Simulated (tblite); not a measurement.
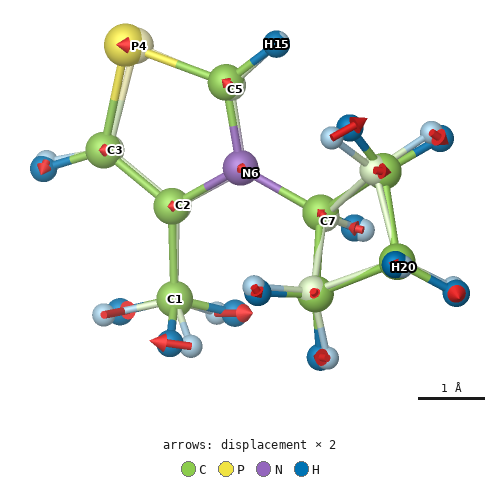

A relaxation of C₈H₁₂NP. The starting structure is drawn faded, the final one solid; red arrows show the displacements, magnified 2 times. The two geometries are superimposed by the best rigid fit.

The picture is a ball-and-stick view, seen at a tilt.

Method: GFN2-xTB geometry optimisation, gas phase in tblite 0.8.0. 

Atoms of which element are displaced furthest, and by how much?

Hydrogen: up to 0.47 Å, against 0.16 Å for phosphorus.

What happened in the run?

Over 77 geometry steps the energy falls by 16.3 kcal/mol. The largest move after the best rigid fit is that of an H atom, 0.47 Å. Largest moves by element: H 0.47 Å, P 0.16 Å, C 0.15 Å, N 0.07 Å. Near-neighbour distances that change, for instance: C–H 1.145 → 1.087 Å, C–P 1.656 → 1.713 Å, C–H 1.125 → 1.087 Å, C–C 1.509 → 1.544 Å. Among the angles between lasting bonds that change: C–C–H 105.5° → 116.5°, H–C–H 116.9° → 109.4°, H–C–H 116.4° → 109.1°. Groups turn about C–C by about 25°.

Timing: the GFN2-xTB geometry optimisation behind this (22 atoms in its input) needed 1.1 s on one thread of Intel Xeon Platinum 8259CL, with a peak memory of 0.18 GiB. The host was shared with other jobs.
